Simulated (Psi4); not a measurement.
# UMP3/def2-SVP run of SiCNCl2 (SMILES N#C[Si](Cl)Cl)

What is the energy change on altering one bond length of SiCNCl2 at UMP3/def2-SVP? 

The calculation is run with Psi4 1.11.

3 further runs of the same task are left out: 2 that didn't finish, 1 set aside as unsound or not needed. Runs told in other sessions of the task aren't counted.

### 1 The system as given

SiCNCl2 has 5 atoms, charge 0, and is taken as a doublet. As SMILES, `N#C[Si](Cl)Cl`. Geometry: relaxed at PBE0-D4/def2-TZVP.

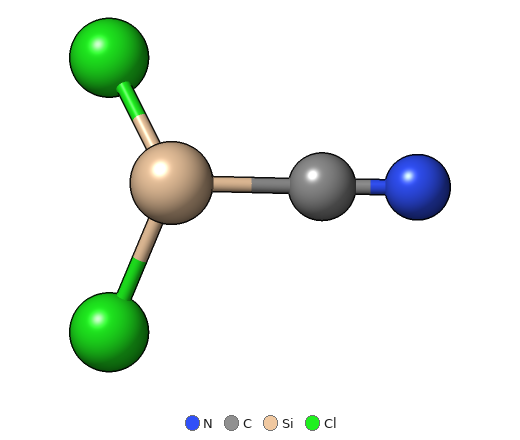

The structure, seen from a chosen angle (nitrogen blue, carbon grey, silicon light orange, chlorine green).

### 2 A single-point energy at UMP3/def2-SVP

Input file job.inp:

```
memory 2.2 GB

molecule system {
  0 2
  N      2.27069491    -2.49689513     2.82230597
  C      1.28463582    -1.34359527     1.25780171
  Si    -0.03741658     0.34411913    -1.47360843
  Cl    -3.69044615    -0.75078819    -1.88575770
  Cl     0.26664036     4.10788665    -0.79897621
  units au
  symmetry c1
  no_reorient
  no_com
}

set {
  basis           def2-SVP
  reference       uhf
  puream          true
  e_convergence   1e-09
  d_convergence   1e-08
  scf_type        pk
  num_frozen_docc 17
  maxiter         100
  mp_type         conv
}

energy('mp3')
print_variables()
```

On the command line:

```bash
$ psi4 job.inp job.out -n 1
```

job.out:

```text
[...]
  Running in c1 symmetry.
[...]
  Nuclear repulsion =  295.386725426403871
[...]
  Multiplicity = 2
[...]
  Nalpha       = 31
  Nbeta        = 30
[...]
    Number of basis functions: 82
[...]
   @UHF iter   1: -1299.72091284727185   -6.76453e-01   4.94546e-03 ADIIS/DIIS
[...]
   @UHF iter  22: -1299.85440914668948   -9.32232e-12   9.23259e-09 DIIS
[...]
   @S^2 Observed:                7.784746582E-01
[...]
    Orbital Energies [Eh]
    ---------------------
    Alpha Occupied:
       1A   -104.828689     2A   -104.828635     3A    -68.895925
       4A    -15.616738     5A    -11.281917     6A    -10.593391
       7A    -10.593388     8A     -8.068939     9A     -8.068933
      10A     -8.065356    11A     -8.065350    12A     -8.064716
      13A     -8.064714    14A     -6.261405    15A     -4.375297
      16A     -4.368447    17A     -4.367757    18A     -1.241124
      19A     -1.157119    20A     -1.127408    21A     -0.813546
      22A     -0.651560    23A     -0.593194    24A     -0.587948
      25A     -0.560121    26A     -0.521959    27A     -0.521484
      28A     -0.504134    29A     -0.499685    30A     -0.487101
      31A     -0.387816
[...]
  @UHF Final Energy: -1299.85440914668948
   => Energetics <=
    Nuclear Repulsion Energy =            295.3867254264038706
    One-Electron Energy =               -2382.9897715777883604
    Two-Electron Energy =                 787.7486370046951834
    Total Energy =                      -1299.8544091466894770
  UHF NO Occupations:
  HONO-2 :   29  A 1.9973173
  HONO-1 :   30  A 1.9899992
  HONO-0 :   31  A 1.0000000
  LUNO+0 :   32  A 0.0100008
  LUNO+1 :   33  A 0.0026827
[...]
 Multipole Moments:
 ------------------------------------------------------------------------------------
     Multipole            Electronic (a.u.)      Nuclear  (a.u.)        Total (a.u.)
 ------------------------------------------------------------------------------------
 L = 1.  Multiply by 2.5417464519 to convert [e a0] to [Debye]
 Dipole X            :         34.9409516          -35.1258513           -0.1848996
 Dipole Y            :        -35.9861358           36.3485041            0.3623683
 Dipole Z            :         38.0214011          -38.9680424           -0.9466413
 Magnitude           :                                                    1.0303535
[...]
	SCS-MP2 Total Energy (a.u.)        : -1300.43879805105439
	SOS-MP2 Total Energy (a.u.)        : -1300.42801862714373
[...]
	SOS-PI-MP2 Total Energy (a.u.)     : -1300.47214243333246
[...]
	MP2 Total Energy (a.u.)            : -1300.46035689887572
[...]
	SCS-MP3 Total Energy (a.u.)        : -1300.44462134004334
[...]
	MP3 Total Energy (a.u.)            : -1300.48365005483197
[...]
```

It took 9.6 s on 1 thread of Intel Xeon Platinum 8559C (Emerald Rapids), shared host; peak memory 0.42 GiB.

### 3 The distorted shape at the same level

Input file job.inp:

```
memory 2200 MB

molecule molecule1 {
  0 2
  N      1.462505    -1.626456     1.907458
  C      0.679800    -0.711000     0.665600
  Si    -0.019800     0.182100    -0.779800
  Cl    -1.952900    -0.397300    -0.997900
  Cl     0.141100     2.173800    -0.422800
  symmetry c1
  no_reorient
  no_com
}

set {
  basis def2-SVP
  reference uhf
  puream true
  e_convergence 1e-09
  d_convergence 1e-08
  scf_type pk
  num_frozen_docc 17
  maxiter 100
  mp_type conv
}

E = energy("mp3")
```

On the command line:

```bash
$ psi4 job.inp job.out -n 1
```

job.out:

```text
[...]
  Running in c1 symmetry.
[...]
  Nuclear repulsion =  282.710157928675414
[...]
  Multiplicity = 2
[...]
  Nalpha       = 31
  Nbeta        = 30
[...]
    Number of basis functions: 82
[...]
   @UHF iter   1: -1299.32540315589767   -1.09358e+00   5.85164e-03 ADIIS/DIIS
[...]
   @UHF iter  39: -1299.59368962452254    4.32010e-12   9.44159e-09 DIIS
[...]
   @S^2 Observed:                1.617759362E+00
[...]
    Orbital Energies [Eh]
    ---------------------
    Alpha Occupied:
       1A   -104.830013     2A   -104.829960     3A    -68.891536
       4A    -15.685451     5A    -11.358022     6A    -10.594656
       7A    -10.594654     8A     -8.070160     9A     -8.070155
      10A     -8.066448    11A     -8.066442    12A     -8.066081
      13A     -8.066079    14A     -6.257733    15A     -4.371188
      16A     -4.364972    17A     -4.363875    18A     -1.158167
      19A     -1.127950    20A     -1.060179    21A     -0.834196
      22A     -0.665130    23A     -0.591379    24A     -0.552918
      25A     -0.543145    26A     -0.531278    27A     -0.511319
      28A     -0.499894    29A     -0.492101    30A     -0.387745
      31A     -0.370799
[...]
  @UHF Final Energy: -1299.59368962452254
   => Energetics <=
    Nuclear Repulsion Energy =            282.7101579286754145
    One-Electron Energy =               -2357.5259477482604780
    Two-Electron Energy =                 775.2221001950624668
    Total Energy =                      -1299.5936896245225398
  UHF NO Occupations:
  HONO-2 :   29  A 1.9679904
  HONO-1 :   30  A 1.4897626
  HONO-0 :   31  A 1.0000000
  LUNO+0 :   32  A 0.5102374
  LUNO+1 :   33  A 0.0320096
[...]
 Multipole Moments:
 ------------------------------------------------------------------------------------
     Multipole            Electronic (a.u.)      Nuclear  (a.u.)        Total (a.u.)
 ------------------------------------------------------------------------------------
 L = 1.  Multiply by 2.5417464519 to convert [e a0] to [Debye]
 Dipole X            :         31.4512236          -31.6745783           -0.2233547
 Dipole Y            :        -31.9080583           32.3118752            0.4038170
 Dipole Z            :         32.5002152          -33.4921717           -0.9919565
 Magnitude           :                                                    1.0940444
[...]
	SCS-MP2 Total Energy (a.u.)        : -1300.17573913481192
	SOS-MP2 Total Energy (a.u.)        : -1300.16562108468338
[...]
	SOS-PI-MP2 Total Energy (a.u.)     : -1300.20961581238794
[...]
	MP2 Total Energy (a.u.)            : -1300.19597523506968
[...]
	SCS-MP3 Total Energy (a.u.)        : -1300.18217375191421
[...]
	MP3 Total Energy (a.u.)            : -1300.22171370347905
[...]
```

Wall time 9.3 s (1 thread of Intel Xeon Platinum 8559C (Emerald Rapids), shared host); peak memory 0.44 GiB.

### 4 Results

At UMP3/def2-SVP, 17 core orbitals frozen:

| quantity | value |
| --- | --- |
| first shape: total energy | -1300.48365 Eh |
| first shape: HOMO energy (Hartree–Fock orbitals) (highest over α and β) | -10.55 eV |
| first shape: LUMO energy (Hartree–Fock orbitals) (lowest over α and β) | 0.01 eV |
| first shape: correlation energy (17 core orbitals frozen) | -629.2 mEh |
| first shape: ⟨S²⟩ of the reference determinant | 0.778 |
| distorted shape: total energy | -1300.22171 Eh |
| distorted shape: HOMO energy (Hartree–Fock orbitals) (highest over α and β) | -10.09 eV |
| distorted shape: LUMO energy (Hartree–Fock orbitals) (lowest over α and β) | -0.07 eV |
| distorted shape: correlation energy (17 core orbitals frozen) | -628.0 mEh |
| distorted shape: ⟨S²⟩ of the reference determinant | 1.618 |
| energy change with the N1–C2 bond stretched from 1.153 to 1.730 Å | 7.128 eV |

In words: With the N1–C2 bond stretched from 1.153 to 1.730 Å the energy rises by 7.13 eV (688 kJ/mol). The first shape isn't relaxed at this level, so the change isn't measured from a minimum. With no_com the log's rotational constants are taken about the origin, not the centre of mass, so they aren't the molecule's. ⟨S²⟩ (distorted shape) is 1.62 where a pure doublet has 0.75: the reference is spin-contaminated.
